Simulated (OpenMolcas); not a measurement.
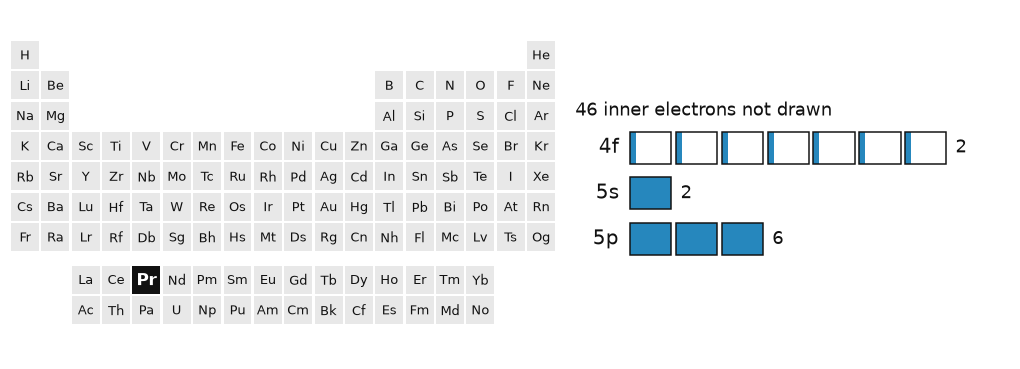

Left, the place of praseodymium in the periodic table; right, the outer shells of the leading configuration of the lowest level: a box for each of the 2l + 1 orbitals, shaded by the share of the shell that is filled, with the electron count at the right.

# Multiconfigurational calculation for Pr³⁺ complex (part 1 of 2)

Pr³⁺ with 6 ligands (Cl; octahedron, 2.619 Å), embedded in Cs2NaYCl6 by model potentials and point charges, whose field is part of the energies. Computed at this level: state-averaged CASSCF, active space 2 electrons in the shell 4f, basis ANO-RCC-VDZP on the metal and ANO-RCC-VDZP on the ligands, DKH2 scalar Hamiltonian, spin-orbit coupling by RASSI with atomic mean-field integrals (OpenMolcas).

## The input
```
&GATEWAY
Basis set
Pr.ANO-RCC-VDZP.
Pr1 0.0 0.0 0.0 Angstrom
End of basis
Basis set
Cl.ANO-RCC-VDZP.
L1 2.619000 0.000000 0.000000 Angstrom
L2 0.000000 2.619000 0.000000 Angstrom
L3 0.000000 0.000000 2.619000 Angstrom
End of basis
Basis set
Cs.EMB-AIMP.Al-Abdalla.0s.0s.ECP.Cs2NaYCl6.
PseudoCharge
* 4 symmetry-unique lattice sites within 7.6 angstrom
End of basis
Basis set
Na.EMB-AIMP.Al-Abdalla.0s.0s.ECP.Cs2NaYCl6.
PseudoCharge
* 3 symmetry-unique lattice sites within 7.6 angstrom
End of basis
Basis set
Cl.EMB-AIMP.Al-Abdalla.0s.0s.ECP.Cs2NaYCl6.
PseudoCharge
* 12 symmetry-unique lattice sites within 7.6 angstrom
End of basis
Basis set
Y.EMB-AIMP.Al-Abdalla.0s.0s.ECP.Cs2NaYCl6.
PseudoCharge
* 6 symmetry-unique lattice sites within 7.6 angstrom
End of basis
Symmetry
XYZ
AngMom=0.0 0.0 0.0
AMFI
RICD
XField
1564 Angstrom 0
* Evjen-weighted lattice charges
&SEWARD
&RASSCF
FileOrb=start.orb
Symmetry=1
Spin=3
nActEl=2 0 0
Inactive=42 39
Ras2=0 7
CIRoot=21 21 1
SDav=21
CIMx=300
Iter=150 100
PrWF=0.3
OrbListing=Nothing
MaxOrb=0
LevShft=1.0
>>> COPY $Project.JobIph JOB001
&RASSCF
FileOrb=start.orb
Symmetry=1
Spin=1
nActEl=2 0 0
Inactive=42 39
Ras2=0 7
CIRoot=28 28 1
SDav=28
CIMx=300
Iter=150 100
PrWF=0.3
OrbListing=Nothing
MaxOrb=0
CIOnly
LevShft=1.0
>>> COPY $Project.JobIph JOB002
&RASSI
NrOfJobIphs=2 21 27
1 2 3 4 5 6 7 8 9 10 11 12 13 14 15 16 17 18 19 20 21
1 2 3 4 5 6 7 8 9 10 11 12 13 14 15 16 17 18 19 20 21 22 23 24 25 26 27
IphNames
JOB001
JOB002
EJob
SpinOrbit
DIPRint=1.0
SOCoupling=1000.0
Subsets=2
Property=9
'ANGMOM' 1 'ANGMOM' 2 'ANGMOM' 3 'MLTPL  1' 1 'MLTPL  1' 2 'MLTPL  1' 3
'AMFI' 1 'AMFI' 2 'AMFI' 3
SOProperty=3
'ANGMOM' 1 'ANGMOM' 2 'ANGMOM' 3
```

The file start.orb holds starting orbitals from an earlier step. A driver script formed the levels outside the program, from RASSI's spin-orbit matrix and the active-space energies, averaged over the components of each term or state.

Launched with:
```bash
OMP_NUM_THREADS=1 MOLCAS_MEM=2457 MOLCAS_PROJECT=a pymolcas a.inp > a.log  # once for each step of the input, in one work folder
```

## Output (extracts)
```
--- SEWARD ---
Basis set label: PR.ANO-RCC...7S6P4D2F1G.

      Electronic valence basis set:
      ------------------
      Associated Effective Charge  59.000000 au
      Associated Actual Charge     59.000000 au
      Nuclear Model: Point charge

      Shell  nPrim  nBasis  Cartesian Spherical Contaminant
         s      25       7        X
         p      22       6        X
         d      15       4                 X
         f      11       2                 X
         g       4       1                 X
                  Relativistic Douglas-Kroll-Hess integrals:
                    - DKH order of Hamiltonian: 2
                    - DKH order of Properties : 0
                  Atomic mean-field integrals
--- RASSCF ---
Wave function specifications:
      -----------------------------

      Number of closed shell electrons         162
      Number of electrons in active shells       2
      Max number of holes in RAS1 space          0
      Max nr of electrons in RAS3 space          0
      Number of inactive orbitals               81
      Number of active orbitals                  7
      Number of secondary orbitals              88
      Spin quantum number                      1.0
      State symmetry                             1
Orbital specifications:
      -----------------------

      Symmetry species                           1   2
                                                ag  au
      Frozen orbitals                            0   0
      Inactive orbitals                         42  39
      Active orbitals                            0   7
      RAS1 orbitals                              0   0
      RAS2 orbitals                              0   7
      RAS3 orbitals                              0   0
      Secondary orbitals                        48  40
      Deleted orbitals                           0   0
      Number of basis functions                 90  86
      Number of CSFs                            21
      Number of root(s) required                21
      Iter CI   SX   CI       RASSCF       Energy    max ROT     max BLB   max BLB  Level Ln srch  Step   QN
          iter iter root      energy       change     param      element    value   shift minimum  type update
 Nr of preliminary CI iterations:   1
      Total energies have been shifted. Add               -11000.00 au
        1   1   10    0  -996.03767942    0.00E+00   8.18E-02   42  45 1  2.46E-01*  0.68   0.00    SX    NO
        2   1   10    0  -996.40874655   -3.71E-01* -4.62E-02   42  45 1  1.38E-01*  0.73   0.00    SX    NO
        3   1    9    0  -996.47725716   -6.85E-02*  2.33E-02   42  45 1  7.19E-02*  0.77   0.00    SX    NO
        4   1    9    0  -996.49368751   -1.64E-02* -1.23E-02   42  45 1  3.85E-02*  0.79   0.00    SX    NO
        5   1    9    0  -996.49877228   -5.08E-03* -1.51E-02   42  45 1  2.17E-02*  0.79   2.34    LS   YES
        6   1    8    0  -996.50126207   -2.49E-03* -1.36E-03   20  63 1  3.61E-03*  0.80   1.09    QN   YES
        7   1    8    0  -996.50143729   -1.75E-04* -7.34E-04   36  45 1  1.74E-03*  0.80   1.55    LS   YES
        8   1    7    0  -996.50146193   -2.46E-05*  5.68E-04   36  45 1  1.22E-03*  0.80   1.00    QN   YES
        9   1    7    0  -996.50147710   -1.52E-05*  2.93E-04   24  46 1 -4.50E-04*  0.80   1.52    LS   YES
       10   1    7    0  -996.50147909   -2.00E-06*  2.34E-04   24  46 1 -4.92E-04*  0.80   1.00    QN   YES
       11   1    6    0  -996.50148064   -1.55E-06*  1.44E-04   24  46 1 -2.21E-04*  0.80   1.62    LS   YES
       12   1    7    0  -996.50148091   -2.67E-07*  7.60E-05   42  45 1 -2.14E-04*  0.80   1.00    QN   YES
       13   1    6    0  -996.50148112   -2.13E-07* -4.99E-05   42  45 1 -1.15E-04*  0.80   1.66    LS   YES
       14   1    6    0  -996.50148116   -4.02E-08*  3.52E-05   10  58 1 -9.29E-05   0.80   1.02    QN   YES
       15   1    5    0  -996.50148120   -3.32E-08* -1.38E-05   42  45 1 -1.68E-05   0.80   1.27    QN   YES
       16   1    5    0  -996.50148120   -6.32E-09   5.86E-06   12  60 1  1.06E-05   0.80   1.44    QN   YES
      Convergence after 16 iterations
       17   1    5    0  -996.50148121   -1.49E-09   5.86E-06   39  84 2 -5.09E-06   0.80   1.44    QN   YES
      Natural orbitals and occupation numbers for root  1
      sym 2:   0.633372   0.319611   0.047017   0.047017  -0.000000   0.633372   0.319611
      Natural orbitals and occupation numbers for root  2
      sym 2:  -0.000000   0.316761   0.316761   0.634767   0.048473   0.048473   0.634767
      Natural orbitals and occupation numbers for root  3
      sym 2:   0.050374   0.050374   0.636525  -0.000000   0.636525   0.313101   0.313101
::    RASSCF root number  1 Total energy: -11996.53015792
::    RASSCF root number  2 Total energy: -11996.53015792
::    RASSCF root number  3 Total energy: -11996.53015792
::    RASSCF root number  4 Total energy: -11996.52800022
::    RASSCF root number  5 Total energy: -11996.52800022
::    RASSCF root number  6 Total energy: -11996.52800022
::    RASSCF root number  7 Total energy: -11996.52723093
::    RASSCF root number  8 Total energy: -11996.52723092
::    RASSCF root number  9 Total energy: -11996.52682337
::    RASSCF root number 10 Total energy: -11996.52682337
::    RASSCF root number 11 Total energy: -11996.52682337
::    RASSCF root number 12 Total energy: -11996.50234827
::    RASSCF root number 13 Total energy: -11996.50234827
::    RASSCF root number 14 Total energy: -11996.50234827
::    RASSCF root number 15 Total energy: -11996.50091867
::    RASSCF root number 16 Total energy: -11996.50091867
::    RASSCF root number 17 Total energy: -11996.50091867
::    RASSCF root number 18 Total energy: -11996.49991860
::    RASSCF root number 19 Total energy: -11996.40399318
::    RASSCF root number 20 Total energy: -11996.40399318
::    RASSCF root number 21 Total energy: -11996.40399318
--- RASSCF ---
Wave function specifications:
      -----------------------------

      Number of closed shell electrons         162
      Number of electrons in active shells       2
      Max number of holes in RAS1 space          0
      Max nr of electrons in RAS3 space          0
      Number of inactive orbitals               81
      Number of active orbitals                  7
      Number of secondary orbitals              88
      Spin quantum number                      0.0
      State symmetry                             1
Orbital specifications:
      -----------------------

      Symmetry species                           1   2
                                                ag  au
      Frozen orbitals                            0   0
      Inactive orbitals                         42  39
      Active orbitals                            0   7
      RAS1 orbitals                              0   0
      RAS2 orbitals                              0   7
      RAS3 orbitals                              0   0
      Secondary orbitals                        48  40
      Deleted orbitals                           0   0
      Number of basis functions                 90  86
      Number of CSFs                            28
      Number of root(s) required                28
      Iter CI   SX   CI       RASSCF       Energy    max ROT     max BLB   max BLB  Level Ln srch  Step   QN
          iter iter root      energy       change     param      element    value   shift minimum  type update
 Nr of preliminary CI iterations:   1
        1   1    0    0-11996.43903230    0.00E+00   0.00E+00   42  49 2 -5.05E-03*  0.00   0.00    SX    NO
      Natural orbitals and occupation numbers for root  1
      sym 2:   0.128506  -0.000000   0.853111   0.039231   0.810724   0.045535   0.122892
      Natural orbitals and occupation numbers for root  2
      sym 2:   0.296194   0.000000   0.055522   0.159766   0.060955   1.088801   0.338762
      Natural orbitals and occupation numbers for root  3
      sym 2:   0.490355   0.490355   0.257123   0.257123   0.252522  -0.000000   0.252522
::    RASSCF root number  1 Total energy: -11996.49912096
::    RASSCF root number  2 Total energy: -11996.49912096
::    RASSCF root number  3 Total energy: -11996.49849853
::    RASSCF root number  4 Total energy: -11996.49849853
::    RASSCF root number  5 Total energy: -11996.49849853
::    RASSCF root number  6 Total energy: -11996.49772131
::    RASSCF root number  7 Total energy: -11996.49661550
::    RASSCF root number  8 Total energy: -11996.49661550
::    RASSCF root number  9 Total energy: -11996.49661550
::    RASSCF root number 10 Total energy: -11996.43577169
::    RASSCF root number 11 Total energy: -11996.43577169
::    RASSCF root number 12 Total energy: -11996.43577169
::    RASSCF root number 13 Total energy: -11996.43267827
::    RASSCF root number 14 Total energy: -11996.43267827
::    RASSCF root number 15 Total energy: -11996.41651127
::    RASSCF root number 16 Total energy: -11996.41605674
::    RASSCF root number 17 Total energy: -11996.41605674
::    RASSCF root number 18 Total energy: -11996.41605674
::    RASSCF root number 19 Total energy: -11996.41547880
::    RASSCF root number 20 Total energy: -11996.41547880
::    RASSCF root number 21 Total energy: -11996.41547880
::    RASSCF root number 22 Total energy: -11996.41380646
::    RASSCF root number 23 Total energy: -11996.41264796
::    RASSCF root number 24 Total energy: -11996.41264796
::    RASSCF root number 25 Total energy: -11996.41264796
::    RASSCF root number 26 Total energy: -11996.41222474
::    RASSCF root number 27 Total energy: -11996.41222474
::    RASSCF root number 28 Total energy: -11996.25160948
```

(Continued in part 2.) Outcome of the run: converged.

The OpenMolcas run behind this (15 atoms in its input) took 37 s of wall time on one thread of Arm Neoverse V1. The host was shared, so the time is rough.
